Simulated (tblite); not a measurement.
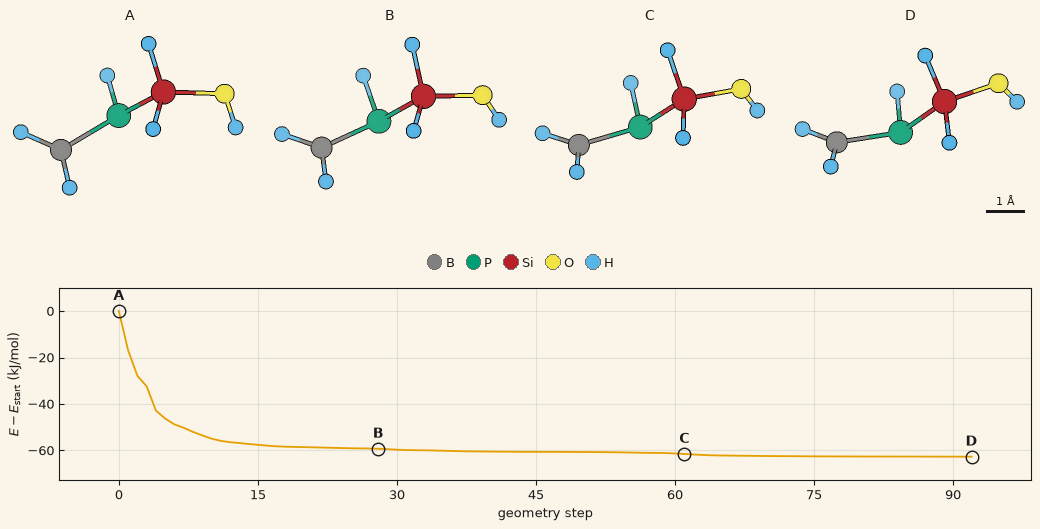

Frames of a relaxation of BSiPH6O, marked on the history of the run. The picture is a ball-and-stick view, seen from a free direction.

All numbers below come from GFN2-xTB geometry optimisation, gas phase (tblite). 

Describe the path.

Answer. Over 92 geometry steps the energy falls by 62.7 kJ/mol. The atom that moves furthest after the best rigid fit is an H atom (0.84 Å). By element the largest moves are H 0.84 Å, P 0.46 Å, O 0.33 Å, Si 0.28 Å, B 0.23 Å. Some distances before and after: B–P 1.913 → 1.821 Å, O–Si 1.707 → 1.620 Å, H–P 1.446 → 1.379 Å, P–Si 2.178 → 2.232 Å. Among the angles between lasting bonds that change: Si–P–H 113.8° → 102.0°, O–Si–H 113.2° → 101.5°, Si–O–H 112.4° → 122.5°. Among other motions, groups turn about O–Si by about 25°. From step 0 to 28: an H atom moves most (0.40 Å), energy −59.3 kJ/mol. From step 28 to 61: an H atom moves most (0.41 Å), energy −2.24 kJ/mol. From step 61 to 92: an H atom moves most (0.31 Å), energy −1.17 kJ/mol.

```tsv
step	E − E(0), kJ/mol
0	0.00
1	-16.90
2	-27.88
3	-32.42
4	-42.86
5	-46.31
6	-48.81
7	-50.27
8	-52.04
9	-53.51
10	-54.94
14	-57.23
19	-58.51
23	-58.88
27	-59.19
32	-59.91
36	-60.26
40	-60.50
45	-60.62
49	-60.67
53	-60.77
57	-61.04
62	-61.76
66	-62.24
70	-62.43
75	-62.56
79	-62.61
83	-62.65
88	-62.67
92	-62.70
```

Cost: the GFN2-xTB geometry optimisation behind this (10 atoms in its input) took 0.38 s on one thread of Arm Neoverse V1, with a peak memory of 0.18 GiB. The host was shared with other jobs, which can slow a run.
